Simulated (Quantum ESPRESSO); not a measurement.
# Band extrema and thermoelectric coefficients of CdF2 (invented, CdI2 type)

Aim: where do the bands of CdF2 (invented, CdI2 type) have their extrema, how heavy are electrons and holes, and what Seebeck coefficient follows?

Main program and level: Quantum ESPRESSO 7.5; DFT PBE, scalar-relativistic, plane waves, GBRV ultrasoft pseudopotentials.

**1. Set-up**

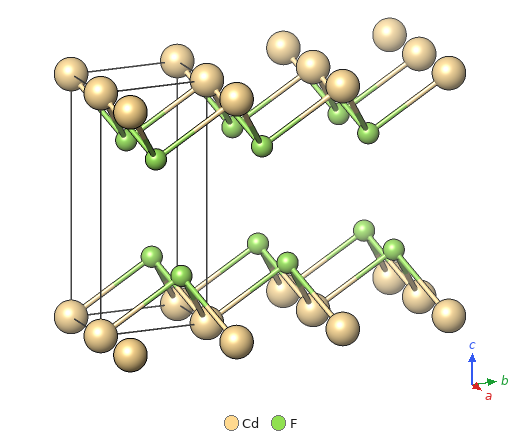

The cell as given, slightly off an axis (cadmium orange, fluorine green). 2×3×1 cells are drawn. Bonds to atoms that aren't drawn are left out. Some periodic images of atoms are drawn too.

**2. A first look on a coarse mesh**

A cheap first run: it tells metal from semiconductor and sets the mesh and the occupations of what follows.

File probe.in:

```
&control
   calculation = 'scf'
   prefix = 'x'
   outdir = './tmp'
   pseudo_dir = './pseudo'
   tprnfor = .true.
   tstress = .true.
   verbosity = 'high'
/
&system
   ibrav = 0
   nat = 3
   ntyp = 2
   ecutwfc = 45.0
   ecutrho = 270.0
   occupations = 'smearing'
   smearing = 'gaussian'
   degauss = 0.01
/
&electrons
   conv_thr = 1.0d-07
   mixing_beta = 0.7
   electron_maxstep = 100
/
ATOMIC_SPECIES
 Cd    112.4140  Cd.upf
 F      18.9984  F.upf
CELL_PARAMETERS angstrom
     3.224408329    0.000000000    0.000000000
    -1.612204165    2.792419525    0.000000000
     0.000000000    0.000000000    5.532720000
ATOMIC_POSITIONS crystal
 Cd     0.000000000   0.000000000   0.000000000
 F      0.333333333   0.666666667   0.237923000
 F      0.666666667   0.333333333   0.762077000
K_POINTS automatic
 6 6 4 0 0 0
```

The run is started by

```
$ OMP_NUM_THREADS=1 mpirun -n 4 pw.x -nk 4 -in probe.in > probe.out
```

The log of the run:

```text
Program PWSCF v.7.5

     This program is part of the open-source Quantum ESPRESSO suite
     for quantum simulation of materials; please cite
         "P. Giannozzi et al., J. Phys.:Condens. Matter 21 395502 (2009);
         "P. Giannozzi et al., J. Phys.:Condens. Matter 29 465901 (2017);
         "P. Giannozzi et al., J. Chem. Phys. 152 154105 (2020);
     in publications or presentations arising from this work. More details at

     Message from routine setup:
     using ibrav=0 with symmetry is DISCOURAGED, use correct ibrav instead

     G-vector sticks info
     --------------------
     sticks:   dense  smooth     PW     G-vecs:    dense   smooth      PW
     Sum         685     451    151                25195    13623    2323

     Using Slab Decomposition

     bravais-lattice index     =            0
     lattice parameter (alat)  =       6.0932  a.u.
     unit-cell volume          =     336.1754 (a.u.)^3
     number of atoms/cell      =            3
     number of atomic types    =            2
     number of electrons       =        26.00
     number of Kohn-Sham states=           17
     kinetic-energy cutoff     =      45.0000  Ry
     charge density cutoff     =     270.0000  Ry
     scf convergence threshold =      1.0E-07
     mixing beta               =       0.7000
     number of iterations used =            8  plain     mixing
     Exchange-correlation=  SLA  PW   PBX  PBC
                           (   1   4   3   4   0   0   0)

     celldm(1)=   6.093249  celldm(2)=   0.000000  celldm(3)=   0.000000
     celldm(4)=   0.000000  celldm(5)=   0.000000  celldm(6)=   0.000000

     crystal axes: (cart. coord. in units of alat)
               a(1) = (   1.000000   0.000000   0.000000 )
               a(2) = (  -0.500000   0.866025   0.000000 )
               a(3) = (   0.000000   0.000000   1.715887 )

     reciprocal axes: (cart. coord. in units 2 pi/alat)
               b(1) = (  1.000000  0.577350 -0.000000 )
               b(2) = (  0.000000  1.154701  0.000000 )
               b(3) = (  0.000000 -0.000000  0.582789 )

     PseudoPot. # 1 for Cd read from file:
     ./pseudo/Cd.upf
     Pseudo is Ultrasoft + core correction, Zval = 12.0
     Using radial grid of  889 points,  6 beta functions with:
                l(1) =   0
                l(2) =   0
                l(3) =   1
                l(4) =   1
                l(5) =   2
                l(6) =   2
     Q(r) pseudized with  6 coefficients,  rinner =    1.000   1.000   1.000
                                                       1.000   1.000

     PseudoPot. # 2 for F  read from file:
     ./pseudo/F.upf
     Pseudo is Ultrasoft, Zval =  7.0
     Using radial grid of  799 points,  4 beta functions with:
                l(1) =   0
                l(2) =   0
                l(3) =   1
                l(4) =   1
     Q(r) pseudized with  8 coefficients,  rinner =    0.950   0.950   0.950

     atomic species   valence    mass     pseudopotential
     Cd               12.00   112.41400     Cd( 1.00)
     F                 7.00    18.99840     F ( 1.00)

     12 Sym. Ops., with inversion, found

                                    s                        frac. trans.

      isym =  1     identity

 cryst.   s( 1) = (     1          0          0      )
                  (     0          1          0      )
                  (     0          0          1      )

 cart.    s( 1) = (  1.0000000  0.0000000  0.0000000 )
                  (  0.0000000  1.0000000  0.0000000 )
                  (  0.0000000  0.0000000  1.0000000 )

      isym =  2     180 deg rotation - cart. axis [1,0,0]

 cryst.   s( 2) = (     1          0          0      )
                  (    -1         -1          0      )
                  (     0          0         -1      )

 cart.    s( 2) = (  1.0000000  0.0000000  0.0000000 )
                  (  0.0000000 -1.0000000  0.0000000 )
                  (  0.0000000  0.0000000 -1.0000000 )

      isym =  3     120 deg rotation - cryst. axis [0,0,1]

 cryst.   s( 3) = (     0          1          0      )
                  (    -1         -1          0      )
                  (     0          0          1      )

 cart.    s( 3) = ( -0.5000000 -0.8660254  0.0000000 )
                  (  0.8660254 -0.5000000  0.0000000 )
                  (  0.0000000  0.0000000  1.0000000 )

      isym =  4     120 deg rotation - cryst. axis [0,0,-1]

 cryst.   s( 4) = (    -1         -1          0      )
                  (     1          0          0      )
                  (     0          0          1      )

 cart.    s( 4) = ( -0.5000000  0.8660254  0.0000000 )
                  ( -0.8660254 -0.5000000  0.0000000 )
                  (  0.0000000  0.0000000  1.0000000 )

      isym =  5     180 deg rotation - cryst. axis [0,1,0]

 cryst.   s( 5) = (    -1         -1          0      )
[...]
cart.    s( 5) = ( -0.5000000 -0.8660254  0.0000000 )
[...]
isym =  6     180 deg rotation - cryst. axis [1,1,0]

 cryst.   s( 6) = (     0          1          0      )
[...]
cart.    s( 6) = ( -0.5000000  0.8660254  0.0000000 )
[...]
isym =  7     inversion

 cryst.   s( 7) = (    -1          0          0      )
[...]
cart.    s( 7) = ( -1.0000000 -0.0000000  0.0000000 )
[...]
isym =  8     inv. 180 deg rotation - cart. axis [1,0,0]

 cryst.   s( 8) = (    -1          0          0      )
[...]
cart.    s( 8) = ( -1.0000000 -0.0000000  0.0000000 )
[...]
isym =  9     inv. 120 deg rotation - cryst. axis [0,0,1]

 cryst.   s( 9) = (     0         -1          0      )
[...]
cart.    s( 9) = (  0.5000000  0.8660254  0.0000000 )
[...]
isym = 10     inv. 120 deg rotation - cryst. axis [0,0,-1]

 cryst.   s(10) = (     1          1          0      )
[...]
cart.    s(10) = (  0.5000000 -0.8660254  0.0000000 )
[...]
isym = 11     inv. 180 deg rotation - cryst. axis [0,1,0]

 cryst.   s(11) = (     1          1          0      )
                  (     0         -1          0      )
                  (     0          0          1      )

 cart.    s(11) = (  0.5000000  0.8660254  0.0000000 )
                  (  0.8660254 -0.5000000  0.0000000 )
                  (  0.0000000  0.0000000  1.0000000 )

      isym = 12     inv. 180 deg rotation - cryst. axis [1,1,0]

 cryst.   s(12) = (     0         -1          0      )
[...]
occupation numbers
[...]
k = 0.0000-0.5774 0.1457 (  1702 PWs)   bands (ev):

[...]
occupation numbers
[...]
k = 0.0000-0.5774-0.2914 (  1696 PWs)   bands (ev):

[...]
occupation numbers
[...]
k = 0.1667 0.2887 0.0000 (  1727 PWs)   bands (ev):

[...]
occupation numbers
[...]
k = 0.1667 0.2887 0.1457 (  1716 PWs)   bands (ev):

[...]
occupation numbers
[...]
k = 0.1667 0.2887-0.2914 (  1730 PWs)   bands (ev):

[...]
occupation numbers
[...]
k = 0.1667 0.4811 0.0000 (  1704 PWs)   bands (ev):

[...]
occupation numbers
[...]
k = 0.1667 0.4811 0.1457 (  1708 PWs)   bands (ev):

[...]
occupation numbers
[...]
k = 0.1667 0.4811-0.2914 (  1696 PWs)   bands (ev):

[...]
occupation numbers
[...]
k = 0.3333 0.5774 0.0000 (  1716 PWs)   bands (ev):

[...]
occupation numbers
[...]
k = 0.3333 0.5774 0.1457 (  1710 PWs)   bands (ev):

[...]
occupation numbers
[...]
k = 0.3333 0.5774-0.2914 (  1704 PWs)   bands (ev):

[...]
14.0534

     occupation numbers
[...]
0.0000

          k = 0.0000 0.1925-0.1457 (  1724 PWs)   bands (ev):

[...]
16.0544

     occupation numbers
[...]
0.0000

          k = 0.0000 0.3849-0.1457 (  1716 PWs)   bands (ev):

   -18.5146 -18.4394  -4.1234  -3.7012  -3.5317  -3.3062  -3.1520  -1.1530
    -0.3427   0.0819   0.2588   1.2586   1.3865   7.2186  11.8357  12.5554
    15.7905

     occupation numbers
     1.0000   1.0000   1.0000   1.0000   1.0000   1.0000   1.0000   1.0000
     1.0000   1.0000   1.0000   1.0000   1.0000   0.0000   0.0000   0.0000
     0.0000

          k =-0.1667 0.4811-0.1457 (  1708 PWs)   bands (ev):

   -18.4489 -18.4305  -3.9680  -3.7371  -3.5793  -3.2786  -3.0644  -0.9849
    -0.6076  -0.0298   0.0895   1.2035   1.3002   8.4880  10.8787  13.6098
    14.0217

     occupation numbers
     1.0000   1.0000   1.0000   1.0000   1.0000   1.0000   1.0000   1.0000
     1.0000   1.0000   1.0000   1.0000   1.0000   0.0000   0.0000   0.0000
     0.0000

     the Fermi energy is     2.5535 ev

!    total energy              =    -212.07192059 Ry
     estimated scf accuracy    <       0.00000008 Ry
     smearing contrib. (-TS)   =      -0.00000000 Ry
     internal energy E=F+TS    =    -212.07192059 Ry

     The total energy is F=E-TS. E is the sum of the following terms:
     one-electron contribution =    -106.83585090 Ry
     hartree contribution      =      72.36815032 Ry
     xc contribution           =     -58.15529348 Ry
     ewald contribution        =    -119.44892653 Ry

     convergence has been achieved in   6 iterations

     negative rho (up, down):  2.392E-02 0.000E+00

     Forces acting on atoms (cartesian axes, Ry/au):

     atom    1 type  1   force =     0.00000000   -0.00000000    0.00000000
     atom    2 type  2   force =     0.00000000   -0.00000000   -0.02835435
     atom    3 type  2   force =     0.00000000   -0.00000000    0.02835435
     The non-local contrib.  to forces
     atom    1 type  1   force =    -0.00000000    0.00000000    0.00000000
     atom    2 type  2   force =     0.00000000   -0.00000000   -1.01019585
     atom    3 type  2   force =     0.00000000    0.00000000    1.01019585
     The ionic contribution  to forces
     atom    1 type  1   force =    -0.00000000   -0.00000000   -0.00000000
     atom    2 type  2   force =     0.00000001   -0.00000000   13.83207237
     atom    3 type  2   force =    -0.00000001    0.00000000  -13.83207237
     The local contribution  to forces
     atom    1 type  1   force =     0.00000000   -0.00000000    0.00000000
     atom    2 type  2   force =     0.00000020   -0.00000012  -12.85032630
     atom    3 type  2   force =    -0.00000020    0.00000012   12.85032630
     The core correction contribution to forces
     atom    1 type  1   force =    -0.00000000    0.00000000   -0.00000000
     atom    2 type  2   force =     0.00000000    0.00000000    0.00000000
     atom    3 type  2   force =     0.00000000    0.00000000    0.00000000
     The Hubbard contrib.    to forces
     atom    1 type  1   force =     0.00000000    0.00000000    0.00000000
     atom    2 type  2   force =     0.00000000    0.00000000    0.00000000
     atom    3 type  2   force =     0.00000000    0.00000000    0.00000000
     The SCF correction term to forces
     atom    1 type  1   force =    -0.00000000    0.00000000   -0.00000000
     atom    2 type  2   force =    -0.00000000    0.00000000    0.00009543
     atom    3 type  2   force =     0.00000000   -0.00000000   -0.00009543

     Total force =     0.040099     Total SCF correction =     0.000135

     Computing stress (Cartesian axis) and pressure

     negative rho (up, down):  2.392E-02 0.000E+00
          total   stress  (Ry/bohr**3)                   (kbar)     P=       25.62
   0.00047415   0.00000000   0.00000000           69.75        0.00        0.00
   0.00000000   0.00047415  -0.00000000            0.00       69.75       -0.00
   0.00000000  -0.00000000  -0.00042573            0.00       -0.00      -62.63

     kinetic stress (kbar)  18588.38      0.00     -0.00
                                0.00  18588.38     -0.00
                                0.00      0.00  18645.95

     local   stress (kbar) -19924.01      0.00     -0.00
                                0.00 -19924.01      0.00
                               -0.00      0.00  23740.85

     nonloc. stress (kbar)   -622.98     -0.00      0.00
                               -0.00   -622.98     -0.00
                                0.00     -0.00   -630.74

     hartree stress (kbar)  16776.73     -0.00     -0.00
                               -0.00  16776.73      0.00
                               -0.00      0.00  -1886.30

     exc-cor stress (kbar)   5099.99     -0.00      0.00
                               -0.00   5099.99      0.00
                                0.00      0.00   5093.46

     corecor stress (kbar) -10818.26      0.00      0.00
                                0.00 -10818.26     -0.00
                                0.00     -0.00 -10817.09

     ewald   stress (kbar)  -9030.11     -0.00      0.00
                               -0.00  -9030.11     -0.00
                                0.00     -0.00 -34208.75

     hubbard stress (kbar)      0.00      0.00      0.00
                                0.00      0.00      0.00
                                0.00      0.00      0.00

     DFT-D   stress (kbar)      0.00      0.00      0.00
[...]
XDM     stress (kbar)      0.00      0.00      0.00
[...]
dft-nl  stress (kbar)      0.00      0.00      0.00
                                0.00      0.00      0.00
                                0.00      0.00      0.00

     TS-vdW  stress (kbar)      0.00      0.00      0.00
                                0.00      0.00      0.00
                                0.00      0.00      0.00

     MDB     stress (kbar)      0.00      0.00      0.00
                                0.00      0.00      0.00
                                0.00      0.00      0.00

     3D-RISM stress (kbar)      0.00      0.00      0.00
                                0.00      0.00      0.00
                                0.00      0.00      0.00

     Writing all to output data dir ./tmp/x.save/ :
     XML data file, charge density, pseudopotentials, collected wavefunctions

   JOB DONE.
```

Elapsed: 3.7 s, on 4 MPI ranks of Arm Neoverse V1, shared host; peak memory 0.08 GiB; 14 s of CPU time.

A gap read on the k-mesh alone can miss the band edges.

This step gave:

| Property | Result |
| --- | --- |
| free energy | -2885.3855 eV |
| energy per atom | -961.7952 eV |
| volume per atom | 16.61 Å³ |
| pressure | 2.562 GPa |
| gap on the ground-state mesh | 3.166 eV |

Force by atom:

| atom | x (eV/Å) | y (eV/Å) | z (eV/Å) | size |
| --- | --- | --- | --- | --- |
| Cd1 | 0.000 | 0.000 | 0.000 | 0.000 |
| F2 | 0.000 | 0.000 | -0.729 | 0.729 |
| F3 | 0.000 | 0.000 | 0.729 | 0.729 |

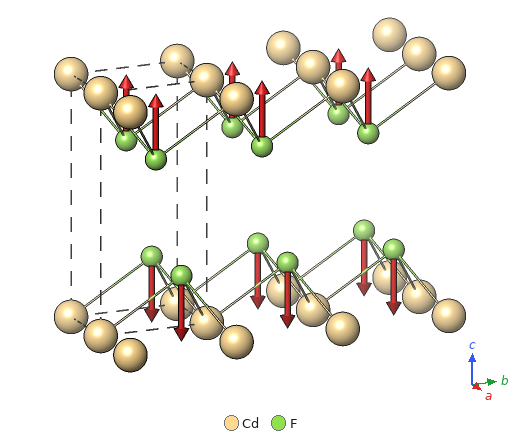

Force as arrows, the longest 0.729 eV/Å. Bonds to atoms that aren't drawn are left out. 2×3×1 cells are drawn. Some periodic images of atoms are drawn too.

The cell starts compressed (2.6 GPa), and the mesh shows a gap of 3.17 eV.

(Part 1 of 6 ends here.)

[Launcher and loader lines and one remark on files are left out of these logs.]

[Logs are printed without paths, hosts, clocks, repeated set-up lines and the standing remarks that a program may print on its own settings, such as how far it seeks lower states.]

[Hosts, paths, dates, database ids (printed as entryN), source tags and the programs' standing remarks are cut or masked in the printed files.]
